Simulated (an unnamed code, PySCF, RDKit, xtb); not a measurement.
# Solving C2H2LiP, step by step, part 2 of 2

Only the formula C2H2LiP is given. Aim: find the structure of lowest free energy at 298.15 K, then its properties.

xtb, the unnamed code and PySCF; isolated molecules. Earlier steps stand in the parts before.

## (11) c048ar at CCSD(T)/def2-TZVPP

Input file input.yaml:

```yaml
crystal:
  periodic: [false, false, false]
  atoms:
    - {symbol: C, position_ang: [-0.772157, 2.820433, 1.235498]}
    - {symbol: C, position_ang: [0.307423, 3.039551, 0.659962]}
    - {symbol: Li, position_ang: [-1.398046, 3.533705, -0.518470]}
    - {symbol: P, position_ang: [-2.456165, 2.866882, 1.617609]}
    - {symbol: H, position_ang: [-2.696628, 1.503876, 1.275251]}
    - {symbol: H, position_ang: [1.378514, 3.063163, 0.679661]}
basis:
  gaussian: {orbitals: def2-TZVPP}
correlation: {method: ccsd_t, frozen_orbitals: {P: 5, Li: 0, C: 1, H: 0}}
```

Run with:

```bash
dft run input.yaml --threads 2 --pin off --max-ram 4350MiB --events-out events.jsonl --progress --plain --runs-dir runs
```

What it wrote, cut to the lines that bear on the results:

```text
Warning: RAYON_NUM_THREADS=2 ignored (pool sized by the plan → 2); use --threads N
Functional definition: HF
  name "HF"
[...]
932 factors; integrals over basis functions are off by at most 1.3e-3 eV
[...]
mean field -11566.84677435 eV, -425.0737786672 hartree, gradient 1.5e-6 eV, S^2 0.000000; 0 other end points of the search recorded, 0 dependent functions left out
7 core orbitals not correlated: weight in the atoms' cores, before any rotation towards them, 1.000 or more for the frozen orbitals, at most 0.000 for the correlated occupied ones
reference -11566.84677435 eV, -425.0737786672 hartree; 9, 9 occupied and 135, 135 virtual orbitals, 932 factors
second order -13.65694278 eV of doubles, -0.00000000 eV of singles
cycle   1  -13.81273478 eV  change   -1.6e-1 eV  update   1.0e-1
[...]
cycle  12  -14.33774824 eV  change   -2.1e-6 eV  update   4.6e-6
perturbative correction -0.77976083 eV, -0.0286556821 hartree
Total energy: -11581.96428343 eV, -425.6293368786 hartree
```

Wall time 17 s (2 threads of Arm Neoverse V1, shared host); peak memory 0.97 GiB.

For c205ar the log finds that unrestricted Hartree-Fock orbitals lie lower, a sign to watch the closed-shell reference there.

## (12) Free energies and the winner

Energies in kcal/mol from c205ar; G adds the thermal terms to the CCSD(T)/def2-TZVPP energy. The columns left of the relaxed level are at the tight-binding geometries, except for labels with r, relaxed at the screening level.

```csv
label,SMILES,spin,r2SCAN-D4/def2-SVP,PBE0-D4/def2-TZVP,HF/def2-TZVPP,MP2/def2-TZVPP,CCSD(T)/def2-TZVPP,G,share at equilibrium,T1
c205ar,[CH2]1[Li]2[P][C]12 ‡,singlet,0.0,0.0,0.0,0.0,0.0,0.0,100.0 %,0.016
c048ar,[CH]1[Li]2[PH][C]12 ‡,singlet,12.6,11.5,7.3,12.4,11.0,8.3,< 0.1 %,0.016
```

‡ marks the bonded skeleton alone, with all bonds drawn single: no Lewis structure was assigned that passes a check against the bond lengths.

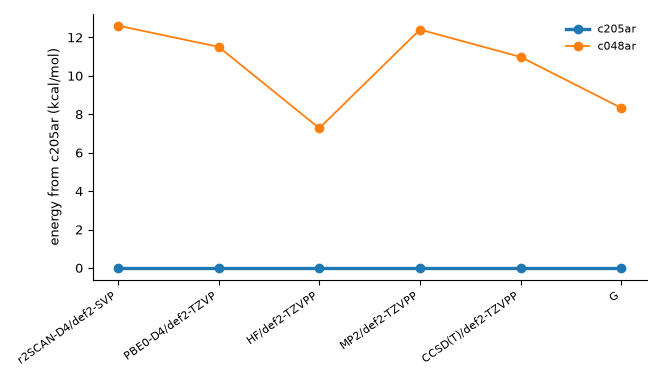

The finalists at each level, measured from c205ar.

Lowest found: c205ar, `[CH2]1[Li]2[P][C]12` ‡, a singlet of point group Cs. Bond lengths: C1–C2 1.351 Å, C1–Li3 1.971 Å, C1–P4 1.599 Å, Li3–P4 2.422 Å, C2–H5 1.087 Å, C2–H6 1.087 Å. Angles: C2–C1–Li3 82.5°, C2–C1–P4 167.2°, Li3–C1–P4 84.8°, C1–Li3–P4 41.1°, C1–P4–Li3 54.1°, C1–C2–H5 120.2°, C1–C2–H6 120.2°, H5–C2–H6 115.9°.

```xyz
6

C    -1.3723    3.2052    1.2101
C    -0.1471    2.8281    0.7822
Li   -1.9551    1.7774   -0.0178
P    -2.9338    3.3949    1.4965
H     0.3733    3.4135    0.0280
H     0.4767    2.1892    1.4026
```

‡ marks the bonded skeleton alone, with all bonds drawn single: no Lewis structure was assigned that passes a check against the bond lengths.

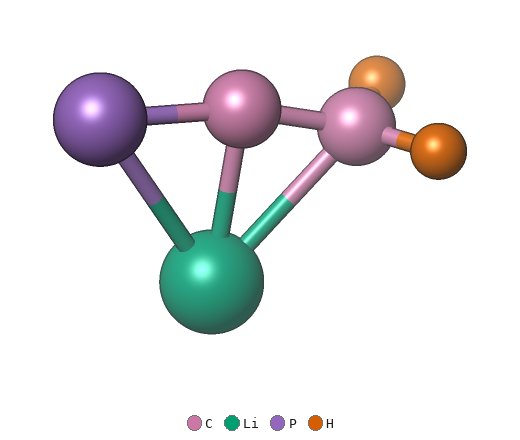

The lowest structure found, seen from a chosen angle (carbon pink, lithium teal, phosphorus purple, hydrogen orange).

## (13) Density, orbitals and dipole (PBE0/def2-TZVPD)

Input file input.yaml:

```yaml
crystal:
  periodic: [false, false, false]
  atoms:
    - {symbol: C, position_ang: [-1.372308, 3.205160, 1.210093]}
    - {symbol: C, position_ang: [-0.147144, 2.828134, 0.782153]}
    - {symbol: Li, position_ang: [-1.955068, 1.777361, -0.017775]}
    - {symbol: P, position_ang: [-2.933766, 3.394852, 1.496466]}
    - {symbol: H, position_ang: [0.373281, 3.413546, 0.027984]}
    - {symbol: H, position_ang: [0.476658, 2.189219, 1.402618]}
basis:
  gaussian:
    orbitals: def2-TZVPD
hamiltonian:
  xc: pbe0
output:
  forces: true
  orbitals: {seedname: orbitals}
```

Run with:

```bash
dft run input.yaml --threads 2 --pin off --max-ram 4350MiB --events-out events.jsonl --progress --plain --runs-dir runs
```

What it wrote, cut to the lines that bear on the results:

```text
Warning: RAYON_NUM_THREADS=2 ignored (pool sized by the plan → 2); use --threads N
[... 2 set-up lines as earlier in the session ...]
[...]
907 factors; their error is unknown
[...]
mean field -11593.45133807 eV, -426.0514783504 hartree, gradient 2.4e-5 eV, S^2 0.000000; 0 other end points of the search recorded, 0 dependent functions left out
[...]
reference -11593.45137922 eV, -426.0514798629 hartree; 16, 16 occupied and 136, 136 virtual orbitals, 907 factors
[...]
Atom 1 at    -0.147144     2.828134     0.782153 Å, force     0.002448     0.005952     0.005099 eV/Å
Atom 2 at    -1.955068     1.777361    -0.017775 Å, force    -0.000434    -0.013945    -0.012383 eV/Å
Atom 3 at    -2.933766     3.394852     1.496466 Å, force    -0.012048     0.011859     0.011475 eV/Å
Atom 4 at     0.373281     3.413546     0.027984 Å, force     0.002924     0.002256    -0.003902 eV/Å
Atom 5 at     0.476658     2.189219     1.402618 Å, force     0.003424    -0.003406     0.002435 eV/Å
Dipole moment:     0.078385    -0.774867    -0.696042 e Å
```

Run time: 2.8 s. Hardware: 2 threads of Arm Neoverse V1, shared host.

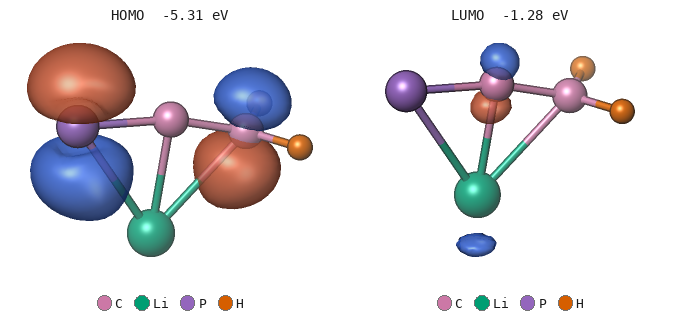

Frontier orbitals of this run, surfaces at ±0.2 Å^-3/2.

## (14) Frequencies after a tight-binding relaxation (GFN2-xTB)

Input file start.xyz:

```xyz
6
c205ar
C     -1.372308     3.205160     1.210093
C     -0.147144     2.828134     0.782153
Li    -1.955068     1.777361    -0.017775
P     -2.933766     3.394852     1.496466
H      0.373281     3.413546     0.027984
H      0.476658     2.189219     1.402618
```

Run with:

```bash
xtb start.xyz --gfn 2 --ohess tight
```

What it wrote, cut to the lines that bear on the results:

```text
[...]
         ::                     SUMMARY                     ::
         :::::::::::::::::::::::::::::::::::::::::::::::::::::
         :: total energy              -7.998549806081 Eh    ::
         :: gradient norm              0.000543167953 Eh/a0 ::
         :: HOMO-LUMO gap              2.001796854748 eV    ::
         ::.................................................::
         :: SCC energy                -8.141851737413 Eh    ::
         :: -> isotropic ES            0.030075467877 Eh    ::
         :: -> anisotropic ES          0.006529820469 Eh    ::
         :: -> anisotropic XC          0.004273613309 Eh    ::
         :: -> dispersion             -0.003111541598 Eh    ::
         :: repulsion energy           0.143301931332 Eh    ::
         :: add. restraining           0.000000000000 Eh    ::
         :: total charge               0.000000000000 e     ::
         :::::::::::::::::::::::::::::::::::::::::::::::::::::
[...]
          | TOTAL ENERGY               -7.998549806081 Eh   |
          | TOTAL ENTHALPY             -7.962218085535 Eh   |
          | TOTAL FREE ENERGY          -7.996142045346 Eh   |
          | GRADIENT NORM               0.000543168314 Eh/α |
[...]
```

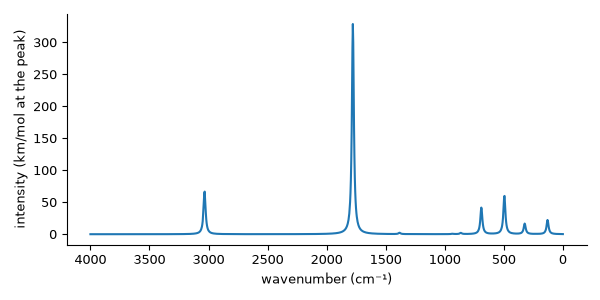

Harmonic infrared spectrum, unscaled, lines broadened by 10 cm⁻¹.

## (15) Electronic excitations (TD-PBE0/def2-SVPD)

An in-house driver calls PySCF's response routines at TD-PBE0/def2-SVPD; it has no typed input.

What it wrote:

```text
coarse grid: 6112 points
cycle   1  E = -425.7612533296  dE =  3.485e-01  |g| = 3.781e-01  |ddm| = 3.485e+00
cycle   2  E = -425.6719708639  dE =  8.928e-02  |g| = 6.429e-01  |ddm| = 1.746e+00
cycle   3  E = -425.7992574345  dE = -1.273e-01  |g| = 1.527e-01  |ddm| = 1.052e+00
cycle   4  E = -425.8073259615  dE = -8.069e-03  |g| = 1.033e-02  |ddm| = 2.606e-01
cycle   5  E = -425.8073625266  dE = -3.657e-05  |g| = 2.596e-03  |ddm| = 2.863e-02
cycle   6  E = -425.8073646106  dE = -2.084e-06  |g| = 1.013e-03  |ddm| = 6.148e-03
final grid: 55936 points
cycle   7  E = -425.8499069814  dE = -1.800e-05  |g| = 9.330e-03  |ddm| = 7.423e-02
cycle   8  E = -425.8497804151  dE =  1.266e-04  |g| = 2.170e-02  |ddm| = 4.013e-02
cycle   9  E = -425.8499332800  dE = -1.529e-04  |g| = 1.013e-03  |ddm| = 3.102e-02
cycle  10  E = -425.8499336165  dE = -3.365e-07  |g| = 2.964e-04  |ddm| = 1.542e-03
cycle  11  E = -425.8499336364  dE = -1.988e-08  |g| = 1.114e-04  |ddm| = 5.211e-04
cycle  12  E = -425.8499336414  dE = -4.978e-09  |g| = 2.342e-05  |ddm| = 2.811e-04
cycle  13  E = -425.8499336416  dE = -2.004e-10  |g| = 4.129e-06  |ddm| = 6.532e-05
converged SCF energy = -425.8499336416

Static polarisability (au): isotropic 66.921, principal 44.540 57.217 99.007

Singlet excitations
state   eV       nm        f      main configurations
  1   2.9566    419.3   0.04445   H->L 0.98
  2   3.0014    413.1   0.00001   H->L+1 0.99
  3   4.4742    277.1   0.01203   H-1->L 0.81, H->L+2 0.15
  4   4.5426    272.9   0.00013   H->L+2 0.82, H-1->L 0.15
  5   4.7949    258.6   0.00818   H->L+3 0.48, H-1->L+1 0.31, H->L+4 0.18
  6   4.9407    250.9   0.04659   H->L+3 0.40, H->L+4 0.36, H->L+5 0.11
  7   5.1371    241.4   0.08873   H->L+5 0.84, H->L+4 0.10
  8   5.8735    211.1   0.04135   H->L+6 0.68, H->L+4 0.13, H-1->L+1 0.11

Triplet excitations (Tamm-Dancoff, eV): 2.5617 2.6496 3.4056
```

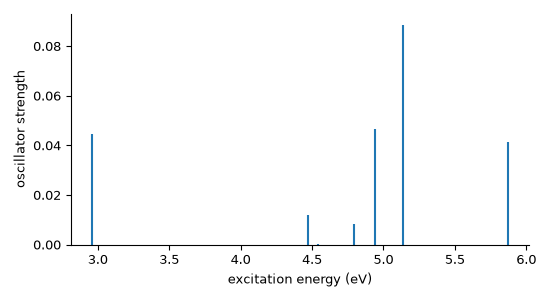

Vertical excitations as sticks.

The roots found:

```csv
excited state,energy (eV),strength
1,2.957,0.0445
2,3.001,0.0000
3,4.474,0.0120
4,4.543,0.0001
5,4.795,0.0082
6,4.941,0.0466
7,5.137,0.0887
8,5.873,0.0413
```

## (16) NMR shieldings (GIAO PBE0/pcSseg-1)

An in-house driver calls PySCF's response routines at GIAO PBE0/pcSseg-1; it has no typed input.

What it wrote:

```text
coarse grid: 6112 points
cycle   1  E = -425.9254290972  dE =  3.733e-01  |g| = 3.833e-01  |ddm| = 2.404e+00
cycle   2  E = -425.8444962202  dE =  8.093e-02  |g| = 6.312e-01  |ddm| = 9.983e-01
cycle   3  E = -425.9625191779  dE = -1.180e-01  |g| = 1.594e-01  |ddm| = 7.745e-01
cycle   4  E = -425.9710569409  dE = -8.538e-03  |g| = 1.391e-02  |ddm| = 2.016e-01
cycle   5  E = -425.9710934886  dE = -3.655e-05  |g| = 3.124e-03  |ddm| = 1.531e-02
cycle   6  E = -425.9710957670  dE = -2.278e-06  |g| = 1.435e-03  |ddm| = 4.904e-03
final grid: 55936 points
cycle   7  E = -425.9831672321  dE = -1.896e-05  |g| = 9.720e-03  |ddm| = 2.295e-02
cycle   8  E = -425.9830365189  dE =  1.307e-04  |g| = 2.242e-02  |ddm| = 3.041e-02
cycle   9  E = -425.9831947261  dE = -1.582e-04  |g| = 1.205e-03  |ddm| = 2.381e-02
cycle  10  E = -425.9831951593  dE = -4.332e-07  |g| = 3.621e-04  |ddm| = 1.476e-03
cycle  11  E = -425.9831951891  dE = -2.980e-08  |g| = 1.222e-04  |ddm| = 4.242e-04
cycle  12  E = -425.9831951949  dE = -5.759e-09  |g| = 2.743e-05  |ddm| = 2.062e-04
cycle  13  E = -425.9831951951  dE = -2.252e-10  |g| = 3.209e-06  |ddm| = 3.546e-05
converged SCF energy = -425.9831951951

GIAO shielding tensors (ppm)
atom      isotropic    diamagn.    paramagn.     s11        s22        s33       span
  0 C      -32.500     270.343    -302.843   -160.324   -142.063    204.886    365.210
  1 C      136.348     258.164    -121.815     51.552    152.928    204.564    153.012
  2 Li      84.198     103.445     -19.248     76.642     82.371     93.580     16.938
  3 P      267.610     969.636    -702.026    -50.082    389.234    463.679    513.761
  4 H       27.941      29.443      -1.502     25.098     25.623     33.102      8.005
  5 H       27.941      32.414      -4.473     25.098     25.623     33.103      8.005
```

Isotropic shieldings (absolute, not shifts):

```csv
atoms,shielding (ppm)
C1,-32.5
C2,136.3
Li3,84.2
P4,267.6
H5,27.94
H6,27.94
```

## (17) The cation at the same geometry (PBE0/def2-TZVPD)

Input file input.yaml:

```yaml
crystal:
  periodic: [false, false, false]
  atoms:
    - symbol: C
      position_ang: [-1.372308, 3.205160, 1.210093]
    - symbol: C
      position_ang: [-0.147144, 2.828134, 0.782153]
    - symbol: Li
      position_ang: [-1.955068, 1.777361, -0.017775]
    - symbol: P
      position_ang: [-2.933766, 3.394852, 1.496466]
    - symbol: H
      position_ang: [0.373281, 3.413546, 0.027984]
    - symbol: H
      position_ang: [0.476658, 2.189219, 1.402618]
basis:
  gaussian: {orbitals: def2-TZVPD}
total_charge: 1
magnetization: {spin_polarized: true, initial_magnetization: 1}
hamiltonian: {xc: pbe0}
```

Run with:

```bash
dft run input.yaml --threads 2 --pin off --max-ram 4350MiB --events-out events.jsonl --progress --plain --runs-dir runs
```

What it wrote, cut to the lines that bear on the results:

```text
Warning: RAYON_NUM_THREADS=2 ignored (pool sized by the plan → 2); use --threads N
[... 2 set-up lines as earlier in the session ...]
[...]
907 factors; their error is unknown
[...]
mean field -11586.18482622 eV, -425.7844389654 hartree, gradient 8.4e-5 eV, S^2 0.789298; 0 other end points of the search recorded, 0 dependent functions left out
reference -11586.18485584 eV, -425.7844400538 hartree; 16, 15 occupied and 136, 137 virtual orbitals, 907 factors
Total energy: -11586.18485584 eV, -425.7844400538 hartree
```

Wall time 4.2 s (2 threads of Arm Neoverse V1, shared host).

Difference from the parent: 7.27 eV.

## (18) The anion at the same geometry (PBE0/def2-TZVPD)

Input file input.yaml:

```yaml
crystal:
  periodic: [false, false, false]
  atoms:
    - {symbol: C, position_ang: [-1.372308, 3.205160, 1.210093]}
    - {symbol: C, position_ang: [-0.147144, 2.828134, 0.782153]}
    - {symbol: Li, position_ang: [-1.955068, 1.777361, -0.017775]}
    - {symbol: P, position_ang: [-2.933766, 3.394852, 1.496466]}
    - {symbol: H, position_ang: [0.373281, 3.413546, 0.027984]}
    - {symbol: H, position_ang: [0.476658, 2.189219, 1.402618]}
basis:
  gaussian:
    orbitals: def2-TZVPD
total_charge: -1
scf:
  lower_state_search: "off"
magnetization:
  spin_polarized: true
  initial_magnetization: 1
hamiltonian:
  xc: pbe0
```

Run with:

```bash
dft run input.yaml --threads 2 --pin off --max-ram 4350MiB --events-out events.jsonl --progress --plain --runs-dir runs
```

What it wrote, cut to the lines that bear on the results:

```text
Warning: RAYON_NUM_THREADS=2 ignored (pool sized by the plan → 2); use --threads N
[... 2 set-up lines as earlier in the session ...]
[...]
907 factors; their error is unknown
[...]
mean field -11593.79776643 eV, -426.0642093578 hartree, gradient 3.0e-6 eV, S^2 0.751287; 0 other end points of the search recorded, 0 dependent functions left out
reference -11593.79782040 eV, -426.0642113412 hartree; 17, 16 occupied and 135, 136 virtual orbitals, 907 factors
Total energy: -11593.79782040 eV, -426.0642113412 hartree
Checks for a lower state left out: stability, starts, cluster_reference, orbital_swaps, neighbouring_geometries, increment
```

Run time: 2.8 s. Hardware: 2 threads of Arm Neoverse V1, shared host.

Parent less the species with the added electron: 0.35 eV.

## (19) The triplet at the same geometry (PBE0/def2-TZVPD)

input.yaml, as its differences from that of step 18:

```diff
@@ -10,11 +10,4 @@
 basis:
-  gaussian:
-    orbitals: def2-TZVPD
-total_charge: -1
-scf:
-  lower_state_search: "off"
-magnetization:
-  spin_polarized: true
-  initial_magnetization: 1
-hamiltonian:
-  xc: pbe0
+  gaussian: {orbitals: def2-TZVPD}
+magnetization: {spin_polarized: true, initial_magnetization: 2}
+hamiltonian: {xc: pbe0}
```

Run with:

```bash
dft run input.yaml --threads 2 --pin off --max-ram 4350MiB --events-out events.jsonl --progress --plain --runs-dir runs
```

What it wrote, cut to the lines that bear on the results:

```text
Warning: RAYON_NUM_THREADS=2 ignored (pool sized by the plan → 2); use --threads N
[... 2 set-up lines as earlier in the session ...]
[...]
907 factors; their error is unknown
[...]
mean field -11590.99650569 eV, -425.9612649247 hartree, gradient 2.7e-6 eV, S^2 2.020238; 8 other end points of the search recorded, 0 dependent functions left out
reference -11590.99654700 eV, -425.9612664426 hartree; 17, 15 occupied and 135, 137 virtual orbitals, 907 factors
Total energy: -11590.99654700 eV, -425.9612664426 hartree
```

It took 18 s on 2 threads of Arm Neoverse V1, shared host.

It lies 2.45 eV above the singlet.

## (20) Stability of the closed-shell solution (PBE0/def2-SVP)

Input file run.py:

```python
# C2H2LiP
from pyscf import gto, dft

molecule = gto.M(
    atom='''
C     -1.372308     3.205160     1.210093
C     -0.147144     2.828134     0.782153
Li    -1.955068     1.777361    -0.017775
P     -2.933766     3.394852     1.496466
H      0.373281     3.413546     0.027984
H      0.476658     2.189219     1.402618
''',
    verbose=3,
    max_memory=3100,
    spin=0,
    basis='def2-svp',
)

calc0 = dft.RKS(molecule)
calc0.xc = 'pbe0'
calc0 = calc0.density_fit(auxbasis='def2-universal-jkfit')
calc0.max_cycle = 100
calc0.grids.level = 3
calc0.kernel()
if not calc0.converged:
    calc0 = calc0.newton().run(calc0.mo_coeff, calc0.mo_occ)

e_tot = calc0.e_tot
print('E = %.10f Eh' % e_tot)
mo_i, mo_e, stable_i, stable_e = calc0.stability(internal=True, external=True, return_status=True)
print('stable: internal', stable_i, 'external', stable_e)
```

Run with:

```bash
OMP_NUM_THREADS=2 python run.py
```

What it wrote:

```text
converged SCF energy = -425.842784818038
E = -425.8427848180 Eh
<class 'pyscf.df.df_jk.DFRKS'> wavefunction is stable in the internal stability analysis
<class 'pyscf.df.df_jk.DFRKS'> wavefunction is stable in the real -> complex stability analysis
<class 'pyscf.df.df_jk.DFRKS'> wavefunction is stable in the RHF/RKS -> UHF/UKS stability analysis
stable: internal True external True
```

## (21) What came out

What follows sums up all 2 parts.

```
                                                    quantity                                                                                value
                                      lowest structure found                                                   [CH2]1[Li]2[P][C]12 ‡, singlet, Cs
                                               next finalist                             [CH]1[Li]2[PH][C]12 ‡, singlet, 8.3 kcal/mol higher in G
                   share at equilibrium, among the finalists                                                                              100.0 %
                                                      funnel  54 starts, 22 minima at GFN2-xTB, 14 screening runs, 2 rescued, 5 relaxed, 2 ranked
harmonic wavenumbers, lowest and highest (PBE0-D4/def2-TZVP)                                                                    281 and 3189 cm⁻¹
                         rotational constants, same geometry                                                          0.7398, 0.1756, 0.1461 cm⁻¹
                             dipole moment (PBE0/def2-TZVPD)                                                                               5.02 D
                               HOMO energy (PBE0/def2-TZVPD)                                                                             -5.31 eV
                               LUMO energy (PBE0/def2-TZVPD)                                                                             -1.28 eV
                             HOMO–LUMO gap (PBE0/def2-TZVPD)                                                                              4.03 eV
                       lowest excitation (TD-PBE0/def2-SVPD)                                                                  2.96 eV (f = 0.044)
                strongest of the states computed, same level                                                                  5.14 eV (f = 0.089)
         lowest triplet excitation, same level, Tamm-Dancoff                                                                              2.56 eV
                                  vertical ionisation energy                                                                              7.27 eV
                                  vertical electron affinity                                                                              0.35 eV
                               vertical triplet less singlet                                                                             +2.45 eV
```

`[CH2]1[Li]2[P][C]12` ‡ comes out lowest. Among the finalists first place is clear (8.3 kcal/mol); structures outside the list aren't covered. r2SCAN-D4/def2-SVP, PBE0-D4/def2-TZVP, HF/def2-TZVPP and MP2/def2-TZVPP already put its bonding pattern lowest among the structures in one piece. Lowest found is not proven lowest: the search is finite, and each finalist counts with one conformer. Patterns outside the rules of the enumeration were met only by chance. Bonds to the alkali or alkaline-earth atom are largely ionic, and its place along soft bends is ill-defined. The lowest isomer need not be the one that is made and kept in a bottle, which depends on barriers.

‡ marks the bonded skeleton alone, with all bonds drawn single: no Lewis structure was assigned that passes a check against the bond lengths.
